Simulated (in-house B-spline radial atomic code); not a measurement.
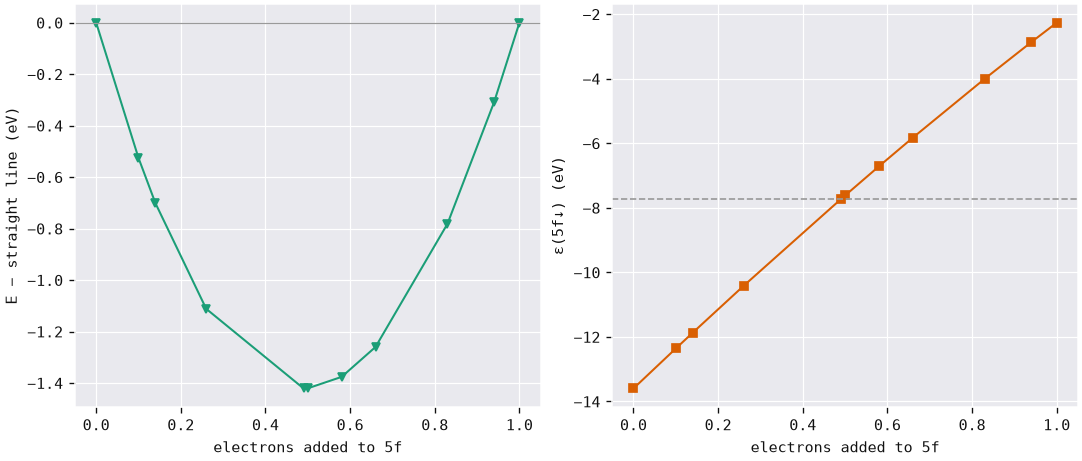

Level of theory: scalar-relativistic (spin-free one-electron X2C) TPSSh, spin-polarised, spherical fractional occupations, Fermi nucleus, basis-set limit. Computed with an in-house B-spline radial code. The occupation of the 5f shell is varied from Cf⁺ ([Rn] 5f9 7s2 (high spin)) to Cf ([Rn] 5f10 7s2 (high spin)), with spherical fractional occupations. The plot shows the total energy less the straight line between the end points, and the eigenvalue of 5f↓ (the dashed line is minus the energy to take the whole electron out).

**Is the energy convex or concave in the occupation, and by how much?**

The curve is convex (below the straight line), with the largest deviation among the points computed, −1.42 eV, at 0.49. The end points differ by 7.72 eV, the energy to take the electron out. The eigenvalue, which is the slope of the energy (Janak's theorem), moves from −13.6 eV at 0 to −2.26 eV at 1; for a straight line it would stay constant, and a parabola would sag by an eighth of this change, scaled to a whole electron, 1.42 eV. Convexity is the mark of the delocalisation error, which puts fractional charges too low; for p, d and f shells the spherical spreading of the fraction adds to it. Exact exchange at spherical fractional occupations leaves self-interaction in partly filled shells, which adds to the curvature.

Time and hardware: 11 timed runs behind this took 0.53 to 0.65 s of wall time each (median 0.56 s), on one thread (processor not recorded).
